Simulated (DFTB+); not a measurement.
# C3H5NO (SMILES C/C=N/C=O): DFTB2

What is the energy difference between two shapes of C3H5NO at DFTB2? 

The calculation is run with DFTB+ 25.1.

15 further runs of the same task are left out: 15 set aside as unsound or not needed.

### Step 1. Starting point

C3H5NO has 10 atoms, charge 0, and is taken as a singlet. As SMILES, `C/C=N/C=O`. Geometry: optimised at DFTB2. This is one conformer, not always the lowest.

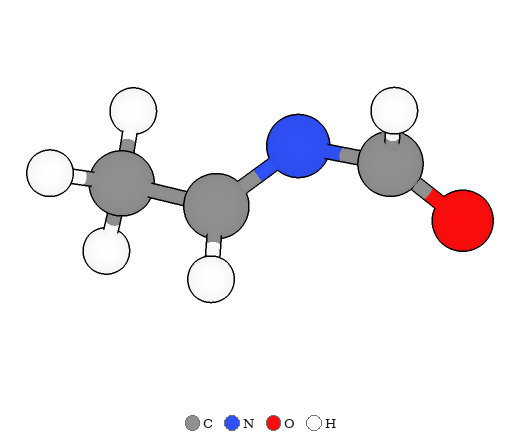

Viewed from a chosen angle; carbon grey, nitrogen blue, oxygen red, hydrogen white.

### Step 2. The harmonic vibrations at DFTB2

The input, start.gen:

```
10 C
C N O H
   1  1     -0.906414     -1.145265      0.804555
   2  1      0.153553     -0.324721      0.154619
   3  2     -0.113841      0.780715     -0.415749
   4  1      0.835904      1.592785     -1.059800
   5  3      1.179330      1.441930     -2.200959
   6  4     -1.891169     -0.674259      0.716125
   7  4     -0.948821     -2.142407      0.344901
   8  4     -0.677337     -1.289928      1.869744
   9  4      1.197074     -0.738630      0.200113
  10  4      1.168516      2.495527     -0.417252
```

The input, dftb_in.hsd:

```
Geometry = GenFormat {
  <<< "start.gen"
}
Driver = SecondDerivatives {
  Delta = 0.001
}
Hamiltonian = DFTB {
  SCC = Yes
  SlaterKosterFiles = Type2FileNames {
    Prefix = "slakos/"
    Separator = ""
    Suffix = ".spl"
    LowerCaseTypeName = Yes
  }
  MaxAngularMomentum = {
    C = "p"
    N = "p"
    O = "p"
    H = "s"
  }
  SCCTolerance = 1e-09
  Filling = Fermi {
    Temperature [K] = 300
  }
}
Options = {
  WriteResultsTag = Yes
}
InputVersion = 25.1
```

Run with:

```
$ dftb+ > output.log && modes > modes.log
```

Standard output:

```text
|  DFTB+ development version (commit: a23bfb2)

Reading input file 'dftb_in.hsd'
Parser version: 14

--------------------------------------------------------------------------------
Reading SK-files:
./slakos/cc.spl
./slakos/cn.spl
./slakos/co.spl
./slakos/ch.spl
./slakos/nn.spl
./slakos/no.spl
./slakos/nh.spl
./slakos/oo.spl
./slakos/oh.spl
./slakos/hh.spl
Done.

Processed input in HSD format written to 'dftb_pin.hsd'

[... 83 lines left out ...]
 iSCC Total electronic   Diff electronic      SCC error
[... 127 lines left out ...]
 iSCC Total electronic   Diff electronic      SCC error
[... 127 lines left out ...]
 iSCC Total electronic   Diff electronic      SCC error
[... 127 lines left out ...]
 iSCC Total electronic   Diff electronic      SCC error
[... 127 lines left out ...]
 iSCC Total electronic   Diff electronic      SCC error
[... 127 lines left out ...]
 iSCC Total electronic   Diff electronic      SCC error
[... 127 lines left out ...]
 iSCC Total electronic   Diff electronic      SCC error
[... 47 lines left out ...]
 iSCC Total electronic   Diff electronic      SCC error
[... 15 lines left out ...]
 iSCC Total electronic   Diff electronic      SCC error
[... 15 lines left out ...]
 iSCC Total electronic   Diff electronic      SCC error
[... 15 lines left out ...]
 iSCC Total electronic   Diff electronic      SCC error
[... 15 lines left out ...]
 iSCC Total electronic   Diff electronic      SCC error
[... 15 lines left out ...]
 iSCC Total electronic   Diff electronic      SCC error
[... 6 lines left out ...]
Total Energy:                      -12.6957736093 H         -345.4696 eV
Extrapolated to 0K:                -12.6957736093 H         -345.4696 eV
Total Mermin free energy:          -12.6957736093 H         -345.4696 eV
Force related energy:              -12.6957736093 H         -345.4696 eV

Second derivatives completed
Hessian matrix written to hessian.out
Born charges matrix written to born.out

--------------------------------------------------------------------------------
--------------------------------------------------------------------------------
SCC                                    +       0.25 ( 91.8%)       0.26 ( 92.6%)
Post-SCC processing                    +       0.02 (  6.1%)       0.02 (  6.7%)
--------------------------------------------------------------------------------
Missing                                +       0.01 (  2.1%)       0.00 (  0.7%)
Total                                  =       0.28 (100.0%)       0.28 (100.0%)
--------------------------------------------------------------------------------
```

It wrote modes.log:

```text
|  DFTB+ (MODES 0.03)

Interpreting input file 'modes_in.hsd'
--------------------------------------------------------------------------------
--------------------------------------------------------------------------------

Starting main program

 Vibrational modes
      freq.
Mode  cm-1
    1   -0.00
    2   -0.00
    3   -0.00
    4   -0.00
    5    0.00
    6    0.00
    7   75.90
    8  139.85
    9  187.61
   10  267.23
   11  469.70
   12  654.34
   13  868.46
   14  912.22
   15  973.99
   16 1078.94
   17 1161.31
   18 1189.55
   19 1362.55
   20 1407.38
   21 1438.84
   22 1439.87
   23 1454.12
   24 1798.17
   25 1933.22
   26 2443.72
   27 2750.55
   28 2928.20
   29 3048.15
   30 3088.47
```

It took 0.34 s on 1 thread of Intel Xeon Platinum 8559C (Emerald Rapids), shared host.

### Step 3. The distorted shape: energy and gradient at DFTB2

The input, geo.gen:

```
10 C
C N O H
   1  1     -0.884720     -1.288560      0.885039
   2  1      0.251280     -0.562610      0.266379
   3  2      0.075440      0.707110     -0.386220
   4  1      0.818930      1.595510     -1.065100
   5  3      1.103870      1.548670     -2.232860
   6  4     -1.811730     -0.739970      0.748579
   7  4     -0.972250     -2.273770      0.429349
   8  4     -0.693170     -1.434090      1.947139
   9  4      1.234040     -1.037670      0.356259
  10  4      1.015970      2.491480     -0.437720
```

The input, dftb_in.hsd:

```
Geometry = GenFormat {
  <<< "geo.gen"
}
Hamiltonian = DFTB {
  SCC = Yes
  SlaterKosterFiles = Type2FileNames {
    Prefix = "slakos/"
    Separator = ""
    Suffix = ".spl"
    LowerCaseTypeName = Yes
  }
  MaxAngularMomentum {
    C = "p"
    N = "p"
    O = "p"
    H = "s"
  }
  SCCTolerance = 1e-08
  MaxSCCIterations = 300
  Filling = Fermi {
    Temperature [K] = 300
  }
  SpinPolarisation = Colinear {
    UnpairedElectrons = 0
  }
  SpinConstants {
    ShellResolvedSpin = No
    C = -0.023
    N = -0.026
    O = -0.028
    H = -0.072
  }
}
Analysis {
  PrintForces = Yes
}
Options {
  WriteResultsTag = Yes
}
InputVersion = 25.1
```

Run with:

```
$ dftb+ > dftb.out
```

Standard output:

```text
|  DFTB+ development version (commit: a23bfb2)

Reading input file 'dftb_in.hsd'
Parser version: 14

--------------------------------------------------------------------------------
Reading SK-files:
./slakos/cc.spl
./slakos/cn.spl
./slakos/co.spl
./slakos/ch.spl
./slakos/nn.spl
./slakos/no.spl
./slakos/nh.spl
./slakos/oo.spl
./slakos/oh.spl
./slakos/hh.spl
Done.

Processed input in HSD format written to 'dftb_pin.hsd'

[... 47 lines left out ...]
 iSCC Total electronic   Diff electronic      SCC error
    1   -0.13009902E+02    0.00000000E+00    0.49880688E+00
    2   -0.11820488E+02   -0.13009902E+02    0.11878291E+01
    3   -0.12998674E+02    0.11894146E+01    0.35143683E+00
[... 13 lines of this table left out ...]
   17   -0.13060217E+02   -0.58619776E-13    0.33870182E-08

Total Energy:                      -12.6540461190 H         -344.3341 eV
Extrapolated to 0K:                -12.6540461190 H         -344.3341 eV
Total Mermin free energy:          -12.6540461190 H         -344.3341 eV
Force related energy:              -12.6540461190 H         -344.3341 eV

--------------------------------------------------------------------------------
--------------------------------------------------------------------------------
SCC                                    +       0.01 ( 87.3%)       0.01 ( 84.6%)
--------------------------------------------------------------------------------
Missing                                +       0.00 ( 12.7%)       0.00 ( 15.4%)
Total                                  =       0.01 (100.0%)       0.01 (100.0%)
--------------------------------------------------------------------------------
```

detailed.out:

```text
Fermi distribution function

Calculation with static geometry

********************************************************************************
 iSCC Total electronic   Diff electronic      SCC error
   17   -0.13060217E+02   -0.58619776E-13    0.33870182E-08
********************************************************************************

 Total charge:    -0.00000000

 Atomic gross charges (e)
 Atom           Charge
    1      -0.18641900
    2       0.09383237
    3      -0.23882919
    4       0.40423927
    5      -0.39921483
    6       0.08766896
    7       0.08593613
    8       0.08211138
    9       0.07472428
   10      -0.00404936

[... 122 lines left out ...]
Band energy:                        -6.2330344012 H         -169.6095 eV
[... 7 lines left out ...]
Band energy:                        -6.2330344012 H         -169.6095 eV
[... 5 lines left out ...]
Energy H0:                         -13.0852892144 H         -356.0688 eV
Energy SCC:                          0.0250718271 H            0.6822 eV
Energy SPIN:                         0.0000000000 H            0.0000 eV
Total Electronic energy:           -13.0602173873 H         -355.3866 eV
Repulsive energy:                    0.4061712683 H           11.0525 eV
Total energy:                      -12.6540461190 H         -344.3341 eV
Extrapolated to 0:                 -12.6540461190 H         -344.3341 eV
Total Mermin free energy:          -12.6540461190 H         -344.3341 eV
Force related energy:              -12.6540461190 H         -344.3341 eV

Non-constrained calculation

SCC converged

Total Forces
    1      0.007454300864      0.014358713857     -0.009164417749
    2     -0.019546834126      0.148722256166     -0.077042410070
    3     -0.022614171475     -0.181488417765      0.094853264448
[... 6 lines of this table left out ...]
   10      0.009316332612      0.026745899936      0.013077764603

Maximal derivative component:        0.181488E+00 au

Dipole moment:   -0.28412101   -0.79443371    1.33014553 au
Dipole moment:   -0.72216362   -2.01924923    3.38089298 Debye
```

It took 0.08 s on 1 thread of Intel Xeon Platinum 8559C (Emerald Rapids), shared host.

### Step 4. Results

Level: DFTB2.

```
                                 quantity         value
                first shape: total energy  -12.69577 Eh
  first shape: lowest harmonic wavenumber       76 cm⁻¹
 first shape: highest harmonic wavenumber     3088 cm⁻¹
           first shape: zero-point energy  197.8 kJ/mol
            distorted shape: total energy  -12.65405 Eh
           distorted shape: dipole moment        4.00 D
             distorted shape: HOMO energy      -5.44 eV
             distorted shape: LUMO energy      -3.11 eV
           distorted shape: HOMO–LUMO gap       2.33 eV
distorted shape: largest force on an atom   10.594 eV/Å
   energy change with the atoms displaced      1.135 eV
```

With the atoms displaced the energy rises by 1.14 eV (110 kJ/mol). All 24 modes (first shape) are real, so the shape is a minimum at this level. The dipole (distorted shape) comes from point charges on the atoms alone, without atomic dipoles, so it is partial. Mulliken charges (distorted shape) run from -0.40 on O5 to +0.40 on C4.
